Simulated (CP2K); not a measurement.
# AlFH2OTe (SMILES [OH][Al]([F])[TeH]): PM3

Aim: the energy change on altering one bond length of AlFH2OTe at PM3, from 2 runs. 

The calculation is run with CP2K 2026.2.

## (1) The system as given

AlFH2OTe has 6 atoms, charge 0, and is taken as a singlet. SMILES: `[OH][Al]([F])[TeH]`. The shape comes from GFN2-xTB, which is rough for such elements, and wasn't checked as a minimum.

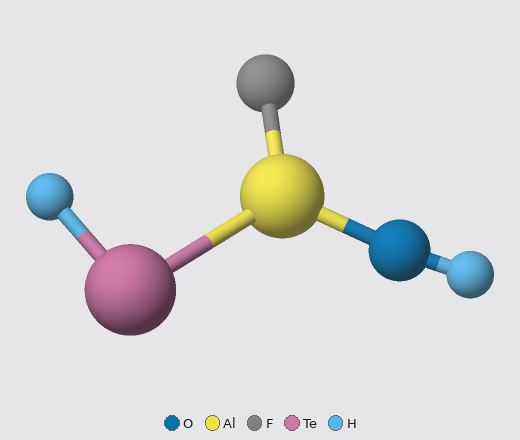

The structure, seen from a chosen angle (oxygen blue, aluminium yellow, fluorine grey, tellurium pink, hydrogen blue).

## (2) Energy and gradient at PM3

calc.inp

```
&GLOBAL
   PROJECT calc
   RUN_TYPE ENERGY_FORCE
   PRINT_LEVEL MEDIUM
&END GLOBAL

&FORCE_EVAL
   METHOD QUICKSTEP
   &DFT
      &QS
         METHOD PM3
         EPS_DEFAULT 1.0E-10
         &SE
            &COULOMB
               CUTOFF [angstrom] 50
               RC_RANGE [angstrom] 0
            &END COULOMB
            &EXCHANGE
               CUTOFF [angstrom] 50
               RC_RANGE [angstrom] 0
            &END EXCHANGE
         &END SE
      &END QS
      &POISSON
         PERIODIC NONE
         POISSON_SOLVER ANALYTIC
      &END POISSON
      &SCF
         SCF_GUESS ATOMIC
         EPS_SCF 1.0E-06
         MAX_SCF 30
         &OT
            MINIMIZER CG
            PRECONDITIONER FULL_ALL
         &END OT
         &OUTER_SCF
            EPS_SCF 1.0E-06
            MAX_SCF 10
         &END OUTER_SCF
      &END SCF
      &PRINT
         &MOMENTS
            PERIODIC F
            REFERENCE COM
            MAX_MOMENT 1
         &END MOMENTS
         &MO_CUBES
            NLUMO 3
            NHOMO -1
            WRITE_CUBE F
         &END MO_CUBES
         &HIRSHFELD OFF
         &END HIRSHFELD
      &END PRINT
   &END DFT
   &SUBSYS
      &CELL
         ABC 20.2 17.6 19.3
         PERIODIC NONE
      &END CELL
      &COORD
         O     11.582950     8.329340     8.630225
         Al    10.673890     8.874430     9.883425
         F     11.376960     9.300630    11.324875
         Te     8.202430     9.042160     9.533155
         H     12.186140     8.009390     7.975125
         H      8.013860     9.590610    11.065615
      &END COORD
   &END SUBSYS
   &PRINT
      &FORCES ON
      &END FORCES
   &END PRINT
&END FORCE_EVAL
```

The run is started by

```bash
$ OMP_NUM_THREADS=1 cp2k.psmp -i calc.inp -o calc.out
```

Output, shortened:

```text
CP2K| version string:                                       CP2K version 2026.2
[...]
 GLOBAL| Method name                                                        CP2K
[...]
 GLOBAL| Run type                                                   ENERGY_FORCE
[...]
  *** SCF run converged in     6 steps ***
[...]
 SE_DIPOLE| Moment [Debye]         -2.30032187       0.96520016       1.87496066
 SE_DIPOLE| Derivative [a.u.]       0.00000000       0.00000000       0.00000000
[... 1 line left out ...]
 *** WARNING in qs_scf_post_se.F:140 :: Printing of MO cube files not ***
[... 15 lines left out ...]
 MEMORY| Estimated peak process memory [MiB]                                 188
[...]
```

Wall time 1.1 s (1 thread of Intel Xeon 6975P-C (Granite Rapids), shared host); peak memory 0.19 GiB.

## (3) The distorted shape, same level

molecule.inp

```
&GLOBAL
   PROJECT molecule
   RUN_TYPE ENERGY_FORCE
   PRINT_LEVEL MEDIUM
&END

&FORCE_EVAL
   METHOD QUICKSTEP
   &DFT
      &QS
         METHOD PM3
         EPS_DEFAULT 1.0E-10
         &SE
            &COULOMB
               CUTOFF [angstrom] 50
               RC_RANGE [angstrom] 0
            &END
            &EXCHANGE
               CUTOFF [angstrom] 50
               RC_RANGE [angstrom] 0
            &END
         &END
      &END
      &POISSON
         PERIODIC NONE
         POISSON_SOLVER ANALYTIC
      &END
      &SCF
         SCF_GUESS ATOMIC
         EPS_SCF 1.0E-06
         MAX_SCF 30
         &OT
            MINIMIZER CG
            PRECONDITIONER FULL_ALL
         &END
         &OUTER_SCF
            EPS_SCF 1.0E-06
            MAX_SCF 10
         &END
      &END
      &PRINT
         &MOMENTS
            PERIODIC F
            REFERENCE COM
            MAX_MOMENT 1
         &END
         &MO_CUBES
            NLUMO 3
            NHOMO -1
            WRITE_CUBE F
         &END
         &HIRSHFELD OFF
         &END
      &END
   &END
   &SUBSYS
      &CELL
         ABC 20.2 17.7 20.8
         PERIODIC NONE
      &END
      &COORD
         O     11.582950     8.311226     8.659489
         Al    10.673890     8.856316     9.912689
         F     12.080041     9.708724    12.795611
         Te     8.202430     9.024046     9.562419
         H     12.186140     7.991276     8.004389
         H      8.013860     9.572496    11.094879
      &END
   &END
   &PRINT
      &FORCES ON
      &END
   &END
&END
```

The run is started by

```bash
$ OMP_NUM_THREADS=1 cp2k.psmp molecule.inp > molecule.out
```

Output, shortened:

```text
CP2K| version string:                                       CP2K version 2026.2
[...]
 GLOBAL| Method name                                                        CP2K
[...]
 GLOBAL| Run type                                                   ENERGY_FORCE
[...]
  *** SCF run converged in     7 steps ***
[...]
 SE_DIPOLE| Moment [Debye]          1.38890868       2.54277127       7.56394674
 SE_DIPOLE| Derivative [a.u.]       0.00000000       0.00000000       0.00000000
[... 1 line left out ...]
 *** WARNING in qs_scf_post_se.F:140 :: Printing of MO cube files not ***
[... 15 lines left out ...]
 MEMORY| Estimated peak process memory [MiB]                                 188
[...]
```

Run time: 1.2 s. Hardware: 1 thread of Intel Xeon 6975P-C (Granite Rapids), shared host; peak memory 0.19 GiB.

## (4) Summary of results

Level: PM3.

| quantity | value |
| --- | --- |
| first shape: total energy | -36.28638 Eh |
| first shape: dipole moment | 3.12 D |
| first shape: heat of formation | -139.1 kcal/mol |
| first shape: largest force on an atom | 2.616 eV/Å |
| distorted shape: total energy | -36.03242 Eh |
| distorted shape: dipole moment | 8.10 D |
| distorted shape: heat of formation | 20.3 kcal/mol |
| distorted shape: largest force on an atom | 2.145 eV/Å |
| energy change with the Al2–F3 bond stretched from 1.659 to 3.319 Å | 6.911 eV |

**Reading.** One bond (distorted shape) is far stretched, which a spin-restricted single reference describes badly. With the Al2–F3 bond stretched from 1.659 to 3.319 Å the energy rises by 6.91 eV (667 kJ/mol). The first shape isn't relaxed at this level, so the change isn't measured from a minimum. A restricted reference can't describe the breaking bond well at this length. The largest force (first shape) is 2.62 eV/Å: the shape isn't a stationary point for this species at this level. Mulliken charges (first shape) run from -0.57 on O1 to +0.82 on Al2. Mulliken charges (distorted shape) run from -0.54 on F3 to +0.86 on Al2.
